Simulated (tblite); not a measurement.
# Geometry relaxation, with input and output: C8H12

System: C8H12.
Method: GFN2-xTB geometry optimisation, gas phase (tblite 0.8.0).

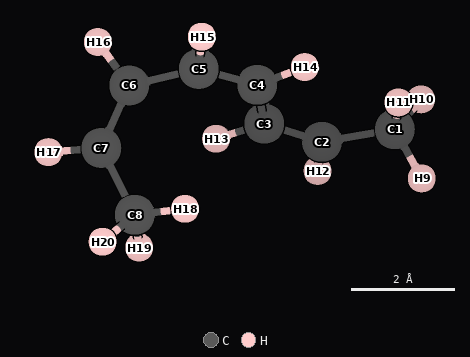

*The input geometry (ball-and-stick view, seen at a tilt; atoms are numbered from 1 in the order of the input).*

Bond lengths as drawn: C–C 1.32 to 1.50 Å and C–H 1.07 to 1.10 Å.

### Input file
```
{"job": {"xc": "GFN2-xTB", "basis": "xTB", "kind": "relax"}, "charge": 0, "multiplicity": 1}
C      3.149100    -0.262600     1.185100
C      1.963900    -1.023100     0.655000
C      0.898000    -0.574900     0.014200
C      0.618100     0.809000    -0.365500
C     -0.483700     1.255100    -0.969800
C     -1.645300     0.499100    -1.397600
C     -2.526900    -0.112900    -0.601800
C     -2.531700    -0.145200     0.901500
H      3.242200    -0.428600     2.264800
H      4.052800    -0.615800     0.708800
H      3.066000     0.815400     1.019100
H      2.010900    -2.102900     0.856000
H      0.135100    -1.304400    -0.273800
H      1.394900     1.532700    -0.136200
H     -0.521100     2.320400    -1.244700
H     -1.808400     0.481100    -2.459100
H     -3.353700    -0.636000    -1.071500
H     -1.781100     0.489100     1.349400
H     -2.375800    -1.170700     1.253200
H     -3.508700     0.186000     1.269800
```

The first line tells a small driver script what to run in tblite; the rest is the geometry in Å.

Run on 1 CPU thread, shared host.

Launch command:
```bash
OMP_NUM_THREADS=1 python <driver script> task.json out
```

### What the program printed
```
step      E/eV     max force
  0    -630.33219    1.204
  1    -630.35466    1.021
  2    -630.36847    0.219
  3    -630.37198    0.190
  4    -630.37787    0.225
  5    -630.38096    0.189
  6    -630.38324    0.100
  7    -630.38477    0.082
  8    -630.38590    0.095
  9    -630.38674    0.067
 10    -630.38749    0.063
 11    -630.38824    0.075
 12    -630.38899    0.079
 13    -630.38965    0.064
 14    -630.39022    0.068
 15    -630.39090    0.074
 16    -630.39176    0.082
 17    -630.39265    0.084
 18    -630.39343    0.068
 19    -630.39415    0.072
 20    -630.39495    0.067
 21    -630.39594    0.084
 22    -630.39701    0.076
 23    -630.39792    0.062
 24    -630.39857    0.053
 25    -630.39903    0.042
 26    -630.39940    0.053
 27    -630.39973    0.051
 28    -630.40004    0.041
 29    -630.40034    0.035
 30    -630.40034    0.035
 31    -630.40048    0.029
 32    -630.40076    0.032
 33    -630.40086    0.030
 34    -630.40108    0.042
 35    -630.40127    0.037
 36    -630.40151    0.047
 37    -630.40179    0.045
 38    -630.40207    0.038
 39    -630.40230    0.034
 40    -630.40252    0.037
 41    -630.40273    0.033
 42    -630.40293    0.036
 43    -630.40312    0.032
 44    -630.40333    0.042
 45    -630.40357    0.037
 46    -630.40378    0.037
 47    -630.40396    0.031
 48    -630.40414    0.039
 49    -630.40437    0.043
 50    -630.40465    0.044
 51    -630.40493    0.045
 52    -630.40521    0.040
 53    -630.40551    0.048
 54    -630.40589    0.047
 55    -630.40630    0.053
 56    -630.40667    0.047
 57    -630.40698    0.043
 58    -630.40728    0.036
 59    -630.40765    0.056
 60    -630.40808    0.063
 61    -630.40849    0.044
 62    -630.40882    0.039
 63    -630.40908    0.040
 64    -630.40928    0.032
 65    -630.40944    0.029
 66    -630.40957    0.027
 67    -630.40972    0.033
 68    -630.40992    0.040
 69    -630.41013    0.035
 70    -630.41032    0.031
 71    -630.41046    0.024
 72    -630.41058    0.024
 73    -630.41069    0.027
 74    -630.41080    0.022
 75    -630.41091    0.024
 76    -630.41101    0.023
 77    -630.41112    0.025
 78    -630.41125    0.025
 79    -630.41141    0.031
 80    -630.41157    0.029
 81    -630.41171    0.029
 82    -630.41184    0.026
 83    -630.41197    0.026
 84    -630.41209    0.026
 85    -630.41221    0.025
 86    -630.41233    0.027
 87    -630.41245    0.024
 88    -630.41258    0.025
 89    -630.41269    0.019
 90    -630.41277    0.020
 91    -630.41284    0.019
 92    -630.41291    0.020
 93    -630.41299    0.019
 94    -630.41307    0.026
 95    -630.41315    0.026
 96    -630.41322    0.022
 97    -630.41331    0.031
 98    -630.41347    0.028
 99    -630.41366    0.034
100    -630.41385    0.039
101    -630.41402    0.038
102    -630.41418    0.027
103    -630.41433    0.026
104    -630.41443    0.018
105    -630.41448    0.018
106    -630.41453    0.021
107    -630.41458    0.020
108    -630.41464    0.017
109    -630.41470    0.018
110    -630.41475    0.021
111    -630.41481    0.020
112    -630.41488    0.018
113    -630.41496    0.019
114    -630.41502    0.017
115    -630.41509    0.017
116    -630.41518    0.019
117    -630.41529    0.018
118    -630.41540    0.022
119    -630.41551    0.025
120    -630.41560    0.022
121    -630.41567    0.019
122    -630.41574    0.015
123    -630.41581    0.017
124    -630.41588    0.018
125    -630.41593    0.017
126    -630.41598    0.017
127    -630.41602    0.015
128    -630.41606    0.018
129    -630.41609    0.014
130    -630.41612    0.013
131    -630.41616    0.011
132    -630.41619    0.013
133    -630.41622    0.014
134    -630.41625    0.012
135    -630.41627    0.008
136    -630.41628    0.006
137    -630.41629    0.006
138    -630.41630    0.005
139    -630.41630    0.005
140    -630.41631    0.004
```

### Trajectory as extended XYZ (Å, eV, eV/Å), 12 frames, from step=0 to step=140
```
20
Properties=species:S:1:pos:R:3:forces:R:3 step=0 energy=-630.33219
C     3.1491   -0.2626    1.1851   -0.5520   0.2330   0.1050
C     1.9639   -1.0231    0.6550    0.7610  -0.5520   0.5670
C     0.8980   -0.5749    0.0142   -0.9500   0.5000  -0.5450
C     0.6181    0.8090   -0.3655    0.3710  -0.3680   0.3630
C    -0.4837    1.2551   -0.9698    0.2190   0.6720  -0.1220
C    -1.6453    0.4991   -1.3976   -0.4850  -0.4930   0.7230
C    -2.5269   -0.1129   -0.6018    0.2420   0.1200  -0.0670
C    -2.5317   -0.1452    0.9015   -0.2810  -0.1760  -0.2370
H     3.2422   -0.4286    2.2648   -0.0060  -0.0300  -0.2120
H     4.0528   -0.6158    0.7088    0.2220  -0.1120  -0.0840
H     3.0660    0.8154    1.0191   -0.0300  -0.2480  -0.0140
H     2.0109   -2.1029    0.8560    0.0650   0.4440  -0.0650
H     0.1351   -1.3044   -0.2738    0.1790   0.3250   0.0320
H     1.3949    1.5327   -0.1362   -0.0570  -0.1210  -0.0230
H    -0.5211    2.3204   -1.2447    0.0280  -0.4000   0.0710
H    -1.8084    0.4811   -2.4591   -0.0680   0.0290  -0.3390
H    -3.3537   -0.6360   -1.0715    0.0120   0.0250   0.1120
H    -1.7811    0.4891    1.3494    0.2730   0.1160  -0.1130
H    -2.3758   -1.1707    1.2532   -0.0340   0.1460  -0.0620
H    -3.5087    0.1860    1.2698    0.0940  -0.1090  -0.0910
20
Properties=species:S:1:pos:R:3:forces:R:3 step=12 energy=-630.38899
C     3.1247   -0.2595    1.1799   -0.0080   0.0060   0.0020
C     1.9545   -1.0299    0.6630    0.0170   0.0010   0.0410
C     0.8788   -0.5590    0.0283   -0.0480   0.0420  -0.0240
C     0.6311    0.8168   -0.3329   -0.0280   0.0070   0.0020
C    -0.4686    1.2591   -0.9544   -0.0560   0.0080  -0.0550
C    -1.6401    0.4827   -1.3725    0.0050  -0.0050  -0.0090
C    -2.5281   -0.1318   -0.5990    0.0430   0.0170  -0.0230
C    -2.5255   -0.1557    0.8925    0.0140   0.0080  -0.0170
H     3.2309   -0.4265    2.2532   -0.0050   0.0010  -0.0270
H     4.0379   -0.6175    0.7026    0.0010  -0.0010   0.0090
H     3.0400    0.8091    1.0047   -0.0320  -0.0350  -0.0070
H     2.0194   -2.0958    0.8490   -0.0180   0.0110  -0.0160
H     0.1108   -1.2550   -0.2831   -0.0100  -0.0110   0.0270
H     1.4178    1.5292   -0.1213   -0.0250  -0.0070   0.0090
H    -0.5083    2.3017   -1.2600    0.0110  -0.0450   0.0180
H    -1.8058    0.4858   -2.4469    0.0240   0.0130   0.0330
H    -3.3658   -0.6426   -1.0603    0.0460   0.0050  -0.0060
H    -1.7477    0.4876    1.2921    0.0590  -0.0050   0.0160
H    -2.3685   -1.1706    1.2577    0.0100   0.0000   0.0060
H    -3.4926    0.1827    1.2640   -0.0010  -0.0090   0.0200
20
Properties=species:S:1:pos:R:3:forces:R:3 step=25 energy=-630.39903
C     3.0874   -0.2647    1.1694    0.0150  -0.0030   0.0050
C     1.9115   -1.0339    0.6694   -0.0170   0.0270   0.0050
C     0.8288   -0.5437    0.0597    0.0150  -0.0260  -0.0020
C     0.6015    0.8350   -0.3043    0.0160  -0.0250  -0.0140
C    -0.4706    1.2786   -0.9716    0.0120  -0.0130   0.0150
C    -1.6277    0.4917   -1.3924   -0.0120  -0.0180   0.0040
C    -2.4862   -0.1449   -0.6048   -0.0110  -0.0160   0.0260
C    -2.4568   -0.1658    0.8863    0.0090   0.0020   0.0360
H     3.2036   -0.4215    2.2419   -0.0080   0.0000   0.0220
H     4.0009   -0.6184    0.6911   -0.0020  -0.0190  -0.0240
H     2.9875    0.7992    0.9832    0.0270   0.0150   0.0190
H     1.9729   -2.1027    0.8389   -0.0230   0.0320   0.0150
H     0.0502   -1.2344   -0.2348   -0.0190   0.0190  -0.0270
H     1.3886    1.5407   -0.0751   -0.0210   0.0010  -0.0020
H    -0.4957    2.3146   -1.2912    0.0050   0.0170  -0.0100
H    -1.8004    0.4897   -2.4630   -0.0110   0.0270  -0.0290
H    -3.3171   -0.6777   -1.0498   -0.0050  -0.0060  -0.0240
H    -1.6561    0.4575    1.2740    0.0200  -0.0080  -0.0050
H    -2.3190   -1.1837    1.2516    0.0120   0.0010  -0.0050
H    -3.4083    0.1950    1.2782   -0.0010  -0.0060  -0.0050
20
Properties=species:S:1:pos:R:3:forces:R:3 step=38 energy=-630.40207
C     3.0841   -0.2657    1.1763   -0.0010  -0.0130   0.0040
C     1.8978   -1.0240    0.6823    0.0170  -0.0130   0.0080
C     0.8236   -0.5384    0.0562   -0.0180   0.0270  -0.0200
C     0.5997    0.8394   -0.3125   -0.0110   0.0020  -0.0300
C    -0.4738    1.2816   -0.9793   -0.0020  -0.0040  -0.0020
C    -1.6325    0.4937   -1.3960   -0.0090   0.0130   0.0120
C    -2.4824   -0.1525   -0.6046    0.0140   0.0180  -0.0220
C    -2.4410   -0.1758    0.8878    0.0060  -0.0020  -0.0240
H     3.2084   -0.4285    2.2471   -0.0130   0.0130   0.0140
H     3.9868   -0.6352    0.6882   -0.0020   0.0060  -0.0140
H     3.0001    0.8008    0.9926    0.0100  -0.0150   0.0150
H     1.9484   -2.0908    0.8634   -0.0030  -0.0010   0.0130
H     0.0471   -1.2286   -0.2472    0.0010   0.0270   0.0110
H     1.3842    1.5475   -0.0816   -0.0070  -0.0130  -0.0050
H    -0.4997    2.3173   -1.3032    0.0080  -0.0160   0.0060
H    -1.8156    0.5095   -2.4665   -0.0150  -0.0090   0.0300
H    -3.3147   -0.6811   -1.0535   -0.0010  -0.0070   0.0290
H    -1.6340    0.4469    1.2640   -0.0040  -0.0120   0.0100
H    -2.3023   -1.1924    1.2562    0.0160  -0.0030  -0.0260
H    -3.3892    0.1871    1.2867    0.0130   0.0010  -0.0090
20
Properties=species:S:1:pos:R:3:forces:R:3 step=50 energy=-630.40465
C     3.0808   -0.2711    1.1901   -0.0140  -0.0050   0.0040
C     1.8825   -1.0133    0.6989    0.0040   0.0030  -0.0260
C     0.8228   -0.5244    0.0486    0.0170  -0.0260   0.0250
C     0.6042    0.8480   -0.3401    0.0080  -0.0200   0.0070
C    -0.4767    1.2868   -0.9977    0.0200   0.0060   0.0140
C    -1.6431    0.5045   -1.4010   -0.0090   0.0080   0.0120
C    -2.4803   -0.1494   -0.6034   -0.0090  -0.0010   0.0180
C    -2.4193   -0.1913    0.8867    0.0050  -0.0130   0.0050
H     3.2081   -0.4399    2.2600   -0.0140   0.0150   0.0020
H     3.9772   -0.6509    0.6962   -0.0270   0.0140  -0.0040
H     3.0113    0.7975    1.0118   -0.0040  -0.0140   0.0020
H     1.9134   -2.0776    0.9025   -0.0100   0.0150  -0.0100
H     0.0419   -1.2115   -0.2491   -0.0070   0.0020   0.0090
H     1.3931    1.5550   -0.1217   -0.0040  -0.0020  -0.0040
H    -0.5009    2.3219   -1.3193   -0.0040   0.0210  -0.0380
H    -1.8506    0.5311   -2.4657    0.0110   0.0010  -0.0110
H    -3.3199   -0.6786   -1.0374    0.0050   0.0150  -0.0200
H    -1.6104    0.4276    1.2664   -0.0150  -0.0220  -0.0040
H    -2.2735   -1.2154    1.2313    0.0110   0.0130   0.0150
H    -3.3658    0.1617    1.2994    0.0340  -0.0110   0.0030
20
Properties=species:S:1:pos:R:3:forces:R:3 step=63 energy=-630.40908
C     3.0441   -0.2701    1.2115    0.0120   0.0050   0.0190
C     1.8403   -1.0005    0.7210    0.0180  -0.0140  -0.0070
C     0.7970   -0.5052    0.0522   -0.0180   0.0040  -0.0120
C     0.6135    0.8594   -0.3774   -0.0100   0.0000   0.0020
C    -0.4662    1.3031   -1.0351   -0.0050  -0.0050  -0.0170
C    -1.6540    0.5361   -1.3975    0.0000   0.0150  -0.0160
C    -2.4668   -0.1403   -0.5915    0.0070   0.0150  -0.0150
C    -2.3596   -0.2375    0.8928    0.0110  -0.0010  -0.0010
H     3.1677   -0.4408    2.2803   -0.0010   0.0040   0.0400
H     3.9365   -0.6574    0.7186    0.0080   0.0010  -0.0180
H     2.9865    0.7991    1.0370   -0.0190   0.0110  -0.0190
H     1.8471   -2.0599    0.9454    0.0030  -0.0180   0.0090
H     0.0024   -1.1810   -0.2320    0.0040  -0.0140  -0.0140
H     1.4272    1.5498   -0.2009   -0.0100  -0.0050   0.0080
H    -0.4671    2.3224   -1.4080    0.0050  -0.0150   0.0080
H    -1.9014    0.5886   -2.4530   -0.0120   0.0150  -0.0060
H    -3.3231   -0.6457   -1.0216    0.0000  -0.0040   0.0080
H    -1.5438    0.3722    1.2689    0.0070   0.0200   0.0150
H    -2.1917   -1.2708    1.1958   -0.0010  -0.0180   0.0090
H    -3.2936    0.0892    1.3500   -0.0010   0.0040   0.0060
20
Properties=species:S:1:pos:R:3:forces:R:3 step=76 energy=-630.41101
C     3.0248   -0.2640    1.2226   -0.0090  -0.0030   0.0020
C     1.8283   -1.0059    0.7282    0.0000   0.0020  -0.0020
C     0.7890   -0.5154    0.0477    0.0190  -0.0060  -0.0050
C     0.6112    0.8483   -0.3879   -0.0060   0.0000   0.0100
C    -0.4601    1.3009   -1.0539   -0.0040  -0.0070   0.0010
C    -1.6609    0.5529   -1.4028   -0.0140  -0.0030  -0.0060
C    -2.4583   -0.1317   -0.5875   -0.0070   0.0000   0.0070
C    -2.3298   -0.2471    0.8946    0.0030  -0.0040   0.0010
H     3.1476   -0.4233    2.2944   -0.0130   0.0010  -0.0080
H     3.9216   -0.6473    0.7326   -0.0110   0.0150   0.0090
H     2.9539    0.8031    1.0362    0.0130  -0.0110   0.0050
H     1.8369   -2.0648    0.9578    0.0080   0.0070  -0.0010
H     0.0018   -1.1959   -0.2471    0.0050   0.0070  -0.0030
H     1.4253    1.5372   -0.2083    0.0160  -0.0150  -0.0060
H    -0.4420    2.3159   -1.4364   -0.0040   0.0040   0.0100
H    -1.9387    0.6289   -2.4490    0.0050  -0.0030  -0.0130
H    -3.3251   -0.6291   -1.0062   -0.0050   0.0100   0.0040
H    -1.5146    0.3627    1.2738   -0.0060   0.0100  -0.0150
H    -2.1535   -1.2833    1.1844   -0.0050  -0.0010   0.0010
H    -3.2626    0.0689    1.3633    0.0160  -0.0050   0.0090
20
Properties=species:S:1:pos:R:3:forces:R:3 step=89 energy=-630.41269
C     2.9995   -0.2538    1.2426    0.0000   0.0010   0.0020
C     1.8215   -1.0111    0.7275    0.0020  -0.0010   0.0050
C     0.7900   -0.5345    0.0259    0.0020   0.0090  -0.0100
C     0.6131    0.8285   -0.4126    0.0040   0.0010   0.0000
C    -0.4599    1.2920   -1.0684    0.0030   0.0100   0.0140
C    -1.6770    0.5650   -1.4061    0.0140   0.0080   0.0040
C    -2.4683   -0.1157   -0.5812    0.0120  -0.0010  -0.0090
C    -2.2971   -0.2529    0.8943    0.0070   0.0000   0.0050
H     3.1014   -0.4067    2.3170   -0.0110  -0.0100   0.0060
H     3.9098   -0.6291    0.7731    0.0070  -0.0010   0.0030
H     2.9250    0.8118    1.0522   -0.0050   0.0050  -0.0050
H     1.8393   -2.0676    0.9662   -0.0070  -0.0080  -0.0110
H     0.0096   -1.2191   -0.2781    0.0190   0.0010  -0.0020
H     1.4368    1.5086   -0.2423   -0.0050   0.0010  -0.0070
H    -0.4341    2.3109   -1.4406   -0.0050  -0.0080  -0.0130
H    -1.9708    0.6617   -2.4464   -0.0120  -0.0130   0.0040
H    -3.3534   -0.5927   -0.9841   -0.0060   0.0020   0.0030
H    -1.4762    0.3599    1.2545    0.0040   0.0170   0.0070
H    -2.0987   -1.2902    1.1636   -0.0100  -0.0160   0.0010
H    -3.2156    0.0456    1.3994   -0.0110   0.0020   0.0010
20
Properties=species:S:1:pos:R:3:forces:R:3 step=101 energy=-630.41402
C     2.9760   -0.2514    1.2670   -0.0010   0.0120   0.0070
C     1.8216   -1.0170    0.7132    0.0010   0.0060   0.0010
C     0.8014   -0.5394   -0.0042    0.0070  -0.0100  -0.0110
C     0.6233    0.8243   -0.4408    0.0020  -0.0110  -0.0150
C    -0.4544    1.2877   -1.0891   -0.0270   0.0030   0.0270
C    -1.6839    0.5704   -1.4012   -0.0100  -0.0040  -0.0050
C    -2.4699   -0.1032   -0.5648    0.0110  -0.0090   0.0120
C    -2.2747   -0.2566    0.9064    0.0020   0.0000   0.0010
H     3.0389   -0.4026    2.3447    0.0030  -0.0100   0.0040
H     3.9082   -0.6133    0.8308   -0.0130  -0.0170   0.0060
H     2.8940    0.8131    1.0738    0.0020   0.0140   0.0010
H     1.8391   -2.0761    0.9409    0.0110   0.0070  -0.0060
H     0.0350   -1.2300   -0.3281   -0.0200   0.0110  -0.0100
H     1.4519    1.5019   -0.2838   -0.0080  -0.0020  -0.0010
H    -0.4303    2.3039   -1.4694    0.0080  -0.0100  -0.0040
H    -2.0023    0.6723   -2.4337    0.0030   0.0040  -0.0090
H    -3.3720   -0.5622   -0.9527    0.0270   0.0040  -0.0030
H    -1.4515    0.3573    1.2609   -0.0080  -0.0010   0.0050
H    -2.0665   -1.2971    1.1588   -0.0050   0.0100  -0.0010
H    -3.1889    0.0287    1.4281    0.0170   0.0040   0.0000
20
Properties=species:S:1:pos:R:3:forces:R:3 step=114 energy=-630.41502
C     2.9531   -0.2483    1.2869   -0.0020  -0.0030  -0.0020
C     1.8168   -1.0171    0.7005    0.0000   0.0010  -0.0070
C     0.8055   -0.5438   -0.0320    0.0000   0.0060  -0.0090
C     0.6268    0.8214   -0.4651    0.0010   0.0000  -0.0030
C    -0.4570    1.2904   -1.0994    0.0010   0.0000  -0.0050
C    -1.6909    0.5759   -1.3977    0.0030   0.0080   0.0060
C    -2.4635   -0.1002   -0.5510    0.0040  -0.0110  -0.0120
C    -2.2542   -0.2563    0.9176    0.0080   0.0010  -0.0080
H     2.9860   -0.4041    2.3657    0.0020   0.0010  -0.0030
H     3.8950   -0.6142    0.8755    0.0040   0.0070   0.0100
H     2.8783    0.8173    1.0951   -0.0070  -0.0050  -0.0050
H     1.8461   -2.0782    0.9168   -0.0170   0.0010   0.0000
H     0.0470   -1.2356   -0.3734   -0.0020   0.0090   0.0020
H     1.4605    1.4954   -0.3195   -0.0060  -0.0050   0.0100
H    -0.4292    2.3041   -1.4858   -0.0030  -0.0050   0.0070
H    -2.0226    0.6803   -2.4262    0.0050  -0.0050   0.0100
H    -3.3666   -0.5627   -0.9302   -0.0080  -0.0030  -0.0060
H    -1.4281    0.3557    1.2674    0.0060   0.0030   0.0010
H    -2.0449   -1.2978    1.1628   -0.0010   0.0030   0.0140
H    -3.1631    0.0286    1.4482    0.0100   0.0000   0.0010
20
Properties=species:S:1:pos:R:3:forces:R:3 step=127 energy=-630.41602
C     2.9182   -0.2510    1.3053   -0.0010   0.0070   0.0020
C     1.8040   -1.0224    0.6811    0.0020  -0.0010   0.0010
C     0.8072   -0.5450   -0.0680    0.0060  -0.0030   0.0030
C     0.6311    0.8235   -0.4911    0.0000   0.0020   0.0010
C    -0.4592    1.2973   -1.1096   -0.0020   0.0010  -0.0020
C    -1.6935    0.5788   -1.3936   -0.0080  -0.0070  -0.0020
C    -2.4453   -0.1102   -0.5387   -0.0100   0.0040   0.0100
C    -2.2158   -0.2554    0.9281    0.0020   0.0000   0.0050
H     2.9112   -0.4030    2.3851    0.0000  -0.0030   0.0040
H     3.8780   -0.6109    0.9328   -0.0070  -0.0120  -0.0060
H     2.8447    0.8136    1.1084   -0.0030   0.0060  -0.0040
H     1.8293   -2.0850    0.8906   -0.0030   0.0000  -0.0020
H     0.0547   -1.2339   -0.4280    0.0010  -0.0010  -0.0020
H     1.4678    1.4940   -0.3489    0.0030   0.0030   0.0100
H    -0.4383    2.3131   -1.4889   -0.0010   0.0100  -0.0050
H    -2.0422    0.6845   -2.4157    0.0090  -0.0060  -0.0110
H    -3.3496   -0.5812   -0.9051   -0.0020   0.0010   0.0000
H    -1.3817    0.3561    1.2596    0.0050  -0.0030   0.0030
H    -2.0108   -1.2950    1.1850    0.0030   0.0040  -0.0020
H    -3.1149    0.0430    1.4683    0.0050  -0.0050  -0.0030
20
Properties=species:S:1:pos:R:3:forces:R:3 step=140 energy=-630.41631
C     2.9075   -0.2519    1.3102    0.0010  -0.0030   0.0000
C     1.7977   -1.0227    0.6777   -0.0010   0.0010   0.0010
C     0.8067   -0.5436   -0.0774   -0.0010   0.0020  -0.0010
C     0.6307    0.8269   -0.4951    0.0000   0.0010   0.0000
C    -0.4601    1.2994   -1.1137   -0.0010   0.0000   0.0010
C    -1.6925    0.5757   -1.3951   -0.0010   0.0010   0.0000
C    -2.4411   -0.1095   -0.5343   -0.0020   0.0020  -0.0020
C    -2.2035   -0.2537    0.9314    0.0020   0.0010  -0.0020
H     2.8925   -0.4020    2.3902   -0.0010   0.0010  -0.0020
H     3.8681   -0.6167    0.9443    0.0010   0.0000   0.0020
H     2.8375    0.8124    1.1094    0.0020  -0.0020   0.0010
H     1.8218   -2.0859    0.8839    0.0020   0.0000  -0.0010
H     0.0581   -1.2321   -0.4464    0.0000   0.0020   0.0010
H     1.4655    1.4986   -0.3466    0.0000   0.0000   0.0020
H    -0.4443    2.3167   -1.4903    0.0010  -0.0030   0.0000
H    -2.0404    0.6746   -2.4183   -0.0030  -0.0020   0.0010
H    -3.3465   -0.5824   -0.8953   -0.0010  -0.0020  -0.0010
H    -1.3661    0.3556    1.2588    0.0000   0.0030   0.0000
H    -1.9979   -1.2936    1.1859    0.0020   0.0000   0.0000
H    -3.0990    0.0449    1.4771    0.0010  -0.0010  -0.0010
```

### Key numbers

| quantity | value |
| --- | --- |
| outcome | converged |
| total energy | −630.4163 eV |
| wall time | 0.9 s |
| peak memory | 0.2 GiB |

Hardware used: one thread of Arm Neoverse V1. The machine was shared with other jobs.
